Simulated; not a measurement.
Geometry relaxation of Pd

System: Pd (1 atom in the cell).
Method: DFT, PBEsol, plane waves, PAW, no spin polarisation.

The structure was built on a prototype by a generator; it need not be a known phase. Figures and captions count atoms from 1; the log counts them from 0 in places.

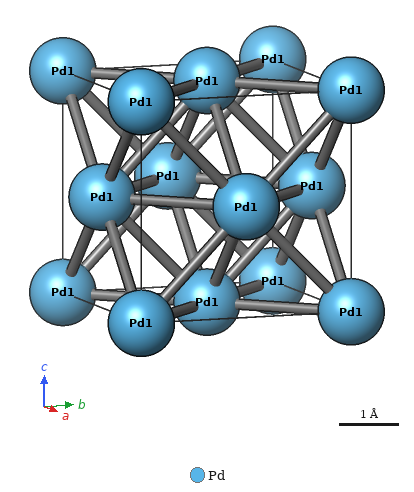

Figure 1. The starting structure (ball-and-stick view of the cell 4 times as large as that of the calculation, set on its symmetry axes, seen slightly off an axis; atoms are numbered from 1 in the order of the input). An atom can appear more than once, as a periodic image. Near neighbours in the periodic cell (some may lie outside the picture): Pd has 12 Pd at 2.72 Å.

**Input**
```yaml
crystal:
  lattice:
    - [0.0, 1.92244841, 1.92244841]
    - [1.92244841, 0.0, 1.92244841]
    - [1.92244841, 1.92244841, 0.0]
  atoms:
    - { symbol: Pd, position: [0.0, 0.0, 0.0] }
kpoints:
  mp_grid: { grid: [19, 19, 19] }
scf:
  occupations: { method: fermi_dirac, width: 0.08 }
  mixing: { preconditioner: kerker_dos }
hamiltonian:
  xc: pbesol
  pseudopotentials: { kind: paw }
output:
  forces: true
  stress: true
relax:
  f_tol: 0.005
  max_steps: 40
  cell: {}
basis:
  ecutwfc: "550 eV"
```

Machine: 2 threads of Intel Xeon (Sapphire Rapids), 64 GiB of memory available, shared host.

Run as:
```bash
dft run input.yaml --threads 2 --pin off --max-ram 4096MiB --backend cpu --events-out ev --progress --plain --runs-dir out
```

**Log**
```
Engine: dft, x86_64-unknown-linux-gnu
Pseudopotentials: kind: paw
Pseudopotential: Pd, paw, valence charge 18, recommended cutoff 420 eV (normal), Pd.paw
Functional definition: PBEsol
  exchange = pbesol_x
  correlation = pbesol_c
Crystal: 1 atoms, lattice volume = 14.210 Å³
Basis set: ecut = 550 eV, 411 PW (Γ), exchange–correlation on 48×48×48 points (8 copies of the dense FFT grid, shifted against one another)
Bands: 13, of which v1, the nominal top of the filled ones, is band 9 counted from 1 (8 counted from 0)
Symmetry: 48 space group operations
Space group: Fm-3m (ITA 225), of the structure as read, at distance tolerance 2.4e-5 Å
k-points: 220 of 6859
Non-local potential: Pd, projectors of the file, l = 0: 2, l = 1: 2, l = 2: 2, l = 3: 1
PAW form: soft (Blöchl's): semilocal exchange-correlation on the pseudo side does not see the compensation charge
PAW frozen core: Pd, regenerated for the run's functional, and the local potential with it (the file was generated under x = pbe(κ = 0.804, μ = 0.2195149727645171), c = pbe(β = 0.06672455060314922))
PAW one-centre angular grid: Pd, 590 points (default); XC on 64 Gauss nodes
Initial density: superposition of atomic densities (neutral atoms: chi_scale 0, normalization atom), corrected by the library's trained network
Initial wavefunctions: pseudopotential atomic-orbital guess
Functional: x = pbesol(κ = 0.804, μ = 0.12345679012345678), c = pbesol(β = 0.046)
SCF iter   1: F=—  HF=-6906.666492 eV  |F-HF|=—  |Δ(HF+E_count)|=         —  Δρ=9.30e-3  dr2=1.04e-2  ethr=1.77e-3  ⟨swp⟩=5.1  Hψ=16761  notcnv=0
SCF iter   2: F=—  HF=-6906.664664 eV  |F-HF|=—  |Δ(HF+E_count)|=   1.83e-3  Δρ=5.58e-3  dr2=3.97e-3  ethr=5.75e-5  ⟨swp⟩=1.0  Hψ=4620  notcnv=0
SCF iter   3: F=—  HF=-6906.663539 eV  |F-HF|=—  |Δ(HF+E_count)|=   1.13e-3  Δρ=9.03e-4  dr2=9.15e-5  ethr=2.20e-5  ⟨swp⟩=2.7  Hψ=4157  notcnv=0
SCF iter   4: F=—  HF=-6906.663588 eV  |F-HF|=—  |Δ(HF+E_count)|=   4.92e-5  Δρ=3.67e-4  dr2=7.10e-6  ethr=5.08e-7  ⟨swp⟩=2.6  Hψ=4634  notcnv=0
SCF iter   5: F=—  HF=-6906.663589 eV  |F-HF|=—  |Δ(HF+E_count)|=   3.30e-7  Δρ=1.20e-4  dr2=1.65e-6  ethr=3.94e-8  ⟨swp⟩=2.1  Hψ=4835  notcnv=0
SCF iter   6: F=-6906.663589 eV  HF=-6906.663589 eV  |F-HF|=2.09e-8  |Δ(HF+E_count)|=   6.78e-8  Δρ=2.55e-5  dr2=3.85e-8  ethr=5.56e-10  ⟨swp⟩=2.9  Hψ=10124  notcnv=0
SCF 1 converged in 6 iterations: F = -6906.663589 eV  dr2 = 3.85e-8
  greatest PAW one-centre occupation: 0.999 electrons in one spin orbital (limit 2), on the Pd atom at site 0 (counted from 0), in its partial waves of l = 0
relax step   1: F+E_penalty+E_count = -6906.66358857 eV  Δ(F+E_penalty+E_count) = +0.000e0 eV  max|allowed force component| = 0.000e0 eV/Å  Δτ_max = 0.0000 Å  P = +5.452 GPa  Ω = 14.210 Å³  (6 SCF iters, dr2 threshold 1.00e-7 eV, accepted)
Crystal: 1 atoms, lattice volume = 14.805 Å³
Initial density: handed on by an earlier stage of this run
Initial wavefunctions: those handed on with the density
iter 1 solved again at ethr=1.05e-5 eV; its pass at ethr=3.10e-3 eV (dr2=1.90e-3 eV) is discarded
SCF iter   1: F=—  HF=-6906.667797 eV  |F-HF|=—  |Δ(HF+E_count)|=         —  Δρ=4.30e-3  dr2=2.37e-3  ethr=1.05e-5  ⟨swp⟩=1.2  Hψ=19788  notcnv=0
SCF iter   2: F=—  HF=-6906.667533 eV  |F-HF|=—  |Δ(HF+E_count)|=   2.64e-4  Δρ=3.23e-3  dr2=1.31e-3  ethr=1.05e-5  ⟨swp⟩=1.0  Hψ=2860  notcnv=0
SCF iter   3: F=—  HF=-6906.667268 eV  |F-HF|=—  |Δ(HF+E_count)|=   2.65e-4  Δρ=1.17e-3  dr2=1.50e-4  ethr=7.26e-6  ⟨swp⟩=1.0  Hψ=2860  notcnv=0
SCF iter   4: F=—  HF=-6906.667254 eV  |F-HF|=—  |Δ(HF+E_count)|=   1.43e-5  Δρ=3.10e-4  dr2=9.11e-6  ethr=8.34e-7  ⟨swp⟩=1.3  Hψ=3136  notcnv=0
SCF iter   5: F=—  HF=-6906.667256 eV  |F-HF|=—  |Δ(HF+E_count)|=   2.14e-6  Δρ=1.28e-4  dr2=1.96e-6  ethr=5.06e-8  ⟨swp⟩=1.0  Hψ=2860  notcnv=0
SCF iter   6: F=—  HF=-6906.667256 eV  |F-HF|=—  |Δ(HF+E_count)|=   3.64e-8  Δρ=6.31e-5  dr2=4.08e-7  ethr=1.09e-8  ⟨swp⟩=1.0  Hψ=2860  notcnv=0
SCF iter   7: F=-6906.667256 eV  HF=-6906.667256 eV  |F-HF|=1.66e-9  |Δ(HF+E_count)|=   2.42e-8  Δρ=2.21e-5  dr2=4.15e-8  ethr=5.56e-10  ⟨swp⟩=4.0  Hψ=8463  notcnv=0
SCF 2 converged in 7 iterations: F = -6906.667256 eV  dr2 = 4.15e-8
relax step   2: F+E_penalty+E_count = -6906.66725611 eV  Δ(F+E_penalty+E_count) = -3.668e-3 eV  max|allowed force component| = 0.000e0 eV/Å  Δτ_max = 0.0000 Å  P = -3.077 GPa  Ω = 14.805 Å³  energy of the carried Pulay correction = -4.382e-5 eV  (7 SCF iters, dr2 threshold 1.00e-7 eV, accepted)
Crystal: 1 atoms, lattice volume = 14.584 Å³
iter 1 solved again at ethr=1.62e-6 eV; its pass at ethr=3.10e-3 eV (dr2=2.91e-4 eV) is discarded
SCF iter   1: F=—  HF=-6906.669619 eV  |F-HF|=—  |Δ(HF+E_count)|=         —  Δρ=1.61e-3  dr2=3.33e-4  ethr=1.62e-6  ⟨swp⟩=2.0  Hψ=19385  notcnv=0
SCF iter   2: F=—  HF=-6906.669582 eV  |F-HF|=—  |Δ(HF+E_count)|=   3.78e-5  Δρ=1.20e-3  dr2=1.79e-4  ethr=1.62e-6  ⟨swp⟩=1.0  Hψ=2860  notcnv=0
SCF iter   3: F=—  HF=-6906.669544 eV  |F-HF|=—  |Δ(HF+E_count)|=   3.72e-5  Δρ=4.22e-4  dr2=1.91e-5  ethr=9.95e-7  ⟨swp⟩=1.0  Hψ=2860  notcnv=0
SCF iter   4: F=—  HF=-6906.669541 eV  |F-HF|=—  |Δ(HF+E_count)|=   2.97e-6  Δρ=1.18e-4  dr2=1.22e-6  ethr=1.06e-7  ⟨swp⟩=1.1  Hψ=3011  notcnv=0
SCF iter   5: F=—  HF=-6906.669542 eV  |F-HF|=—  |Δ(HF+E_count)|=   2.35e-7  Δρ=4.59e-5  dr2=2.51e-7  ethr=6.78e-9  ⟨swp⟩=1.0  Hψ=2860  notcnv=0
SCF iter   6: F=-6906.669542 eV  HF=-6906.669542 eV  |F-HF|=1.00e-9  |Δ(HF+E_count)|=  1.82e-12  Δρ=2.25e-5  dr2=5.23e-8  ethr=5.56e-10  ⟨swp⟩=4.0  Hψ=8526  notcnv=0
SCF 3 converged in 6 iterations: F = -6906.669542 eV  dr2 = 5.23e-8
relax step   3: F+E_penalty+E_count = -6906.66954165 eV  Δ(F+E_penalty+E_count) = -2.286e-3 eV  max|allowed force component| = 0.000e0 eV/Å  Δτ_max = 0.0000 Å  P = -0.178 GPa  Ω = 14.584 Å³  energy of the carried Pulay correction = -2.780e-5 eV  (6 SCF iters, dr2 threshold 1.00e-7 eV, accepted)
Crystal: 1 atoms, lattice volume = 14.571 Å³
iter 1 solved again at ethr=4.85e-9 eV; its pass at ethr=3.10e-3 eV (dr2=8.73e-7 eV) is discarded
SCF iter   1: F=—  HF=-6906.669550 eV  |F-HF|=—  |Δ(HF+E_count)|=         —  Δρ=9.06e-5  dr2=1.12e-6  ethr=4.85e-9  ⟨swp⟩=2.1  Hψ=18583  notcnv=0
SCF iter   2: F=—  HF=-6906.669550 eV  |F-HF|=—  |Δ(HF+E_count)|=   1.75e-7  Δρ=6.75e-5  dr2=6.10e-7  ethr=4.85e-9  ⟨swp⟩=1.0  Hψ=2860  notcnv=0
SCF iter   3: F=-6906.669550 eV  HF=-6906.669550 eV  |F-HF|=2.76e-9  |Δ(HF+E_count)|=   1.43e-7  Δρ=1.97e-5  dr2=4.18e-8  ethr=4.42e-10  ⟨swp⟩=2.6  Hψ=9733  notcnv=0
SCF 4 converged in 3 iterations: F = -6906.669550 eV  dr2 = 4.18e-8
relax step   4: F+E_penalty+E_count = -6906.66954974 eV  Δ(F+E_penalty+E_count) = -8.089e-6 eV  max|allowed force component| = 0.000e0 eV/Å  Δτ_max = 0.0000 Å  P = +0.007 GPa  Ω = 14.571 Å³  energy of the carried Pulay correction = -2.682e-5 eV  (3 SCF iters, dr2 threshold 7.95e-8 eV, accepted)
Initial wavefunctions: pseudopotential atomic-orbital guess (no wavefunctions were taken with the density)
iter 1 solved again at ethr=6.94e-9 eV; its pass at ethr=3.10e-3 eV (dr2=1.25e-6 eV) is discarded
SCF iter   1: F=—  HF=-6906.669572 eV  |F-HF|=—  |Δ(HF+E_count)|=         —  Δρ=1.22e-4  dr2=7.64e-8  ethr=6.94e-9  ⟨swp⟩=3.1  Hψ=24276  notcnv=0
SCF iter   2: F=—  HF=-6906.669573 eV  |F-HF|=—  |Δ(HF+E_count)|=   9.66e-7  Δρ=6.52e-5  dr2=3.99e-8  ethr=4.25e-10  ⟨swp⟩=1.0  Hψ=2860  notcnv=0
SCF iter   3: F=—  HF=-6906.669573 eV  |F-HF|=—  |Δ(HF+E_count)|=   3.70e-7  Δρ=1.13e-5  dr2=1.06e-8  ethr=2.22e-10  ⟨swp⟩=1.0  Hψ=2860  notcnv=0
SCF iter   4: F=—  HF=-6906.669573 eV  |F-HF|=—  |Δ(HF+E_count)|=   3.42e-9  Δρ=2.06e-6  dr2=2.74e-10  ethr=5.91e-11  ⟨swp⟩=1.0  Hψ=2860  notcnv=0
SCF iter   5: F=—  HF=-6906.669573 eV  |F-HF|=—  |Δ(HF+E_count)|=  6.00e-11  Δρ=1.11e-6  dr2=1.02e-10  ethr=1.52e-12  ⟨swp⟩=1.0  Hψ=2860  notcnv=0
SCF iter   6: F=—  HF=-6906.669573 eV  |F-HF|=—  |Δ(HF+E_count)|=  1.46e-11  Δρ=3.37e-7  dr2=1.05e-11  ethr=1.00e-12  ⟨swp⟩=1.0  Hψ=2860  notcnv=0
SCF iter   7: F=-6906.669573 eV  HF=-6906.669573 eV  |F-HF|=1.82e-12  |Δ(HF+E_count)|=  2.73e-12  Δρ=7.08e-8  dr2=3.12e-13  ethr=1.00e-12  ⟨swp⟩=4.1  Hψ=9851  notcnv=0
SCF 5 converged in 7 iterations: F = -6906.669573 eV  dr2 = 3.12e-13
relax step   5: F+E_penalty+E_count = -6906.66957299 eV  Δ(F+E_penalty+E_count) = -2.325e-5 eV  max|allowed force component| = 0.000e0 eV/Å  Δτ_max = 0.0000 Å  P = +0.005 GPa  Ω = 14.571 Å³  stress off target by 4.91e-3 GPa  SCF on the basis re-selected at this cell (its energy is not comparable with the rows above)  (7 SCF iters)
```

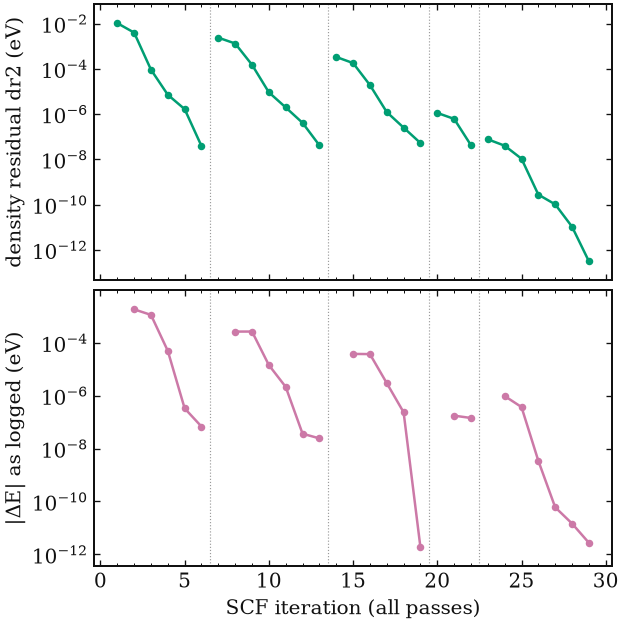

Figure 2. Convergence of the self-consistent field: density residual dr2 and size of the energy change against the SCF iteration. The dotted lines part the SCF passes of the relaxation: geometry steps, rejected trials and re-solves on a re-selected basis. The 5 passes take 3 to 7 iterations each, 29 in all.

```
basis re-selected at this cell: Δ(F+E_penalty+E_count) = -2.325e-5 eV, ΔP = -0.002 GPa vs the last step (what re-selecting the basis moved, of the pressure what is left beyond the Pulay correction that the steps carried, after the strain that the cell walked since its last selection, with what the two solves' SCF thresholds leave and, on support functions, any second-order correction that the steps lacked; it is no measure of the basis error at this ecutwfc). This SCF's stress stands 4.91e-3 GPa from its target on what of the cell is left free (relax.cell.stress_tol is 5.00e-2 GPa) and its largest allowed force component is 0.00e0 eV/Å (relax.f_tol is 5.00e-3 eV/Å): within both
SCF converged after 7 iterations
Free energy (F): -6906.669573 eV
Harris-Foulkes:  -6906.669573 eV  (|F-HF|=1.82e-12)
Internal energy: -6906.625137 eV  (E = F + TS)
E sigma→0 (E₀):  -6906.647355 eV
Entropy (-TS):   -0.044436 eV (-44.436 meV/atom)
Fermi energy:    20.010702 eV
--- Per-component energies (eV) ---
  E_band       = -134.066328
  E_kinetic    = 513.767885
  E_local      = -1731.287133  (includes V_loc(G=0)·N_el)
  E_nonlocal   = 219.052134
  E_hartree    = 702.630381
  E_xc         = -167.840632
  E_vxc        = -211.385009  (∫ρ·V_xc dr)
  E_paw        = -3684.730173  (= ΣΔE_a)
  E_vpaw       = -329.475003  (= ΣTr[D̂ρ^β])
  E_aug_tail   = 0.000048  (compensation charges beyond the density's cutoff)
  E_ewald      = -2758.520170
  E_core_change = 0.302524  (= ΣΔE_core)
  E_smearing   = -0.044436  (= −TS)
  E_closure    = -0.000000  (closes the sum)
  Σ components = -6906.669573   (vs F -6906.669573, Δ=0.00e0)
--- Forces (eV/Å), atoms counted from 1 ---
  atom   1  Pd    -0.00000000     0.00000000     0.00000000
  max |Σ_I F_I| component: 2.79e-31 eV/Å
--- Stress (GPa, compression-positive) ---
        0.004907      -0.000000      -0.000000
       -0.000000       0.004907       0.000000
       -0.000000      -0.000000       0.004907
  P = ⅓ Tr σ = 0.0049 GPa (0.049 kbar)
--- Relaxed structure (4 steps of the walk, 4 accepted, 1 SCFs on fresh bases) ---
  F+E_penalty+E_count = -6906.66957299 eV   max|allowed force component| = 0.000e0 eV/Å   (the final SCF, on the basis selected at the relaxed cell)
  cell:  # Å, volume = 14.5710 Å³
    - [-5.095372032895589e-34, 1.9385942945329528, 1.9385942945329528]
    - [1.9385942945329528, -1.0190744065791178e-33, 1.9385942945329528]
    - [1.9385942945329528, 1.9385942945329528, -2.547686016447795e-34]
  atoms:
    - { symbol: Pd, position: [0.0, 0.0, 0.0] }
```

**Trajectory as extended XYZ (Å, eV, eV/Å), 5 frames, from step=1 to step=5**
```
1
Lattice="0.0000 1.9224 1.9224 1.9224 0.0000 1.9224 1.9224 1.9224 0.0000" Properties=species:S:1:pos:R:3:forces:R:3 step=1 energy=-6906.66359 pressure_GPa=5.45
Pd    0.0000    0.0000    0.0000    0.0000   0.0000   0.0000
1
Lattice="0.0000 1.9489 1.9489 1.9489 0.0000 1.9489 1.9489 1.9489 0.0000" Properties=species:S:1:pos:R:3:forces:R:3 step=2 energy=-6906.66726 pressure_GPa=-3.08
Pd    0.0000    0.0000    0.0000    0.0000   0.0000   0.0000
1
Lattice="0.0000 1.9392 1.9392 1.9392 0.0000 1.9392 1.9392 1.9392 0.0000" Properties=species:S:1:pos:R:3:forces:R:3 step=3 energy=-6906.66954 pressure_GPa=-0.18
Pd    0.0000    0.0000    0.0000    0.0000   0.0000   0.0000
1
Lattice="0.0000 1.9386 1.9386 1.9386 0.0000 1.9386 1.9386 1.9386 0.0000" Properties=species:S:1:pos:R:3:forces:R:3 step=4 energy=-6906.66955 pressure_GPa=0.01
Pd    0.0000    0.0000    0.0000    0.0000   0.0000   0.0000
1
Lattice="0.0000 1.9386 1.9386 1.9386 0.0000 1.9386 1.9386 1.9386 0.0000" Properties=species:S:1:pos:R:3:forces:R:3 step=5 energy=-6906.66957 pressure_GPa=0.00
Pd    0.0000    0.0000    0.0000    0.0000   0.0000   0.0000
```

**Results in brief**

```tsv
quantity	value
outcome	converged
space group (tolerance 0.01 Å)	Fm-3m (225)
electrons treated	18
free energy	−6906.6696 eV
Fermi energy	20.011 eV
pressure	0.00 GPa
final volume	14.57 Å³
largest force (length of the vector) at the end	under 0.001 eV/Å
final cell	a = 2.742 Å, b = 2.742 Å, c = 2.742 Å, α = 60.00°, β = 60.00°, γ = 60.00°
wall time	5.9 s (CPU time 11 s)
peak memory	0.39 GiB
```

**Remarks**

Settings chosen away from the usual ones: basis.ecutwfc = "550 eV", scf.mixing.preconditioner = "kerker_dos".
